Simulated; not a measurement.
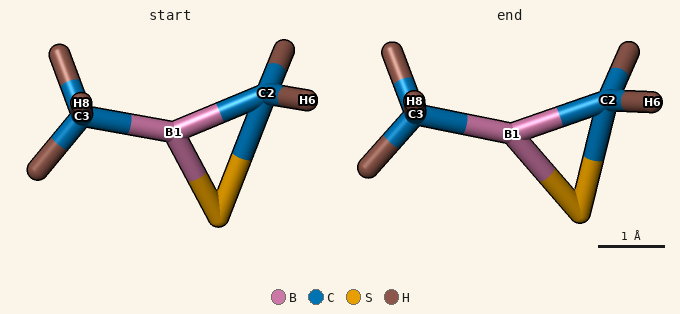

The structure of C$_{2}$H$_{5}$BS before (left) and after (right) a relaxation, at one scale.

Style: stick. Shown at a tilt.



Theory: RKS PBE-D4/def2-SVP. Set-up: force threshold 0.03 eV/Å; at most 250 steps.

Question: What changed between the two?

Answer: After 6 geometry steps the energy has fallen by 88.3 kJ/mol. Largest force component: 4.3 eV/Å at the start, 0.0061 eV/Å at the end. The S atom moves most after the best rigid fit: 0.34 Å. Largest moves by element: S 0.34 Å, H 0.16 Å, C 0.11 Å, B 0.04 Å. Near-neighbour distances that change, for instance: C–S 2.129 → 1.896 Å, B–S 1.631 → 1.769 Å, B–C 1.464 → 1.553 Å, C–H 1.060 → 1.106 Å. Among the angles between lasting bonds that change: C–B–S 84.6° → 69.4°, C–B–S 131.1° → 143.8°, B–C–S 49.7° → 60.8°.

Cost: a run of the calculation behind this (9 atoms in its input) took 15 s of wall time on 2 threads of Intel Xeon Platinum 8259CL. The host was shared with other jobs. The program was a development build.
